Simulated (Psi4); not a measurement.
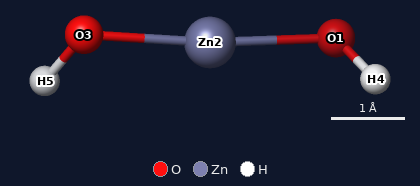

Fig. 1: The structure (ball-and-stick view, seen on its broad side; atoms are numbered from 1 in the order of the input). Sticks mark near contacts.

## Run report: ZnH2O2, single-point calculation

- system: ZnH2O2
- method: DSD-BLYP/cc-pVQZ, RKS, dispersion D3(BJ) (Psi4 1.11)

The geometry comes from this level: PBE0-D4/def2-TZVP.

Input file (h2o2zn_ase.py):
```python
import numpy as np
from ase.calculators.psi4 import Psi4
from ase import Atoms

mol = Atoms(['O', 'Zn', 'O', 'H', 'H'], positions=[
    [-0.713000, -0.275500, -1.616200],
    [0.044300, -0.184300, -0.024000],
    [0.834800, -0.256800, 1.552900],
    [-1.554400, 0.177900, -1.691600],
    [1.438200, 0.465000, 1.737600],
])
calc = Psi4(atoms=mol, method='dsd-blyp-d3bj2b', basis='cc-pQZ', memory='1600MB', num_threads=1, charge=0, multiplicity=1, label='psi4-calc')
calc.psi4.set_options({'scf_type': 'mem_df', 'freeze_core': True})
mol.calc = calc

print(f'energy: {mol.get_potential_energy():.6f} eV')
```

Launch command:
```bash
python h2o2zn_ase.py
```

Standard output:
```
QcdbException BasisSetNotFound: BasisSet::construct: Unable to find a basis set for atom 1 for key BASIS among:
  Shell Entries: ['O']
  Basis Sets: [('CC-PQZ', 'CC-PQZ', None)]
  File Path: ., ., ./share/psi4/basis
  Input Blocks:

Traceback (most recent call last):
  [frames left out]
psi4.driver.qcdb.exceptions.BasisSetNotFound: BasisSet::construct: Unable to find a basis set for atom 1 for key BASIS among:
  Shell Entries: ['O']
  Basis Sets: [('CC-PQZ', 'CC-PQZ', None)]
  File Path: ., ., ./share/psi4/basis
  Input Blocks:
```

What the run reported:

- outcome: refused by the program
- hardware: 1 thread of Intel Xeon (Granite Rapids), 128 GiB of memory available, shared host

What went wrong:

Some settings of this run were drawn to be unusual or wrong (basis set to cc-pQZ (from cc-pVQZ)). The program refused the input: “QcdbException BasisSetNotFound: BasisSet::construct: Unable to find a basis set for atom 1 for key BASIS among:”

The Psi4 run behind this (5 atoms in its input) lasted 1.1 s of wall time on one thread of Intel Xeon 6975P-C (Granite Rapids). The machine was shared with other jobs.
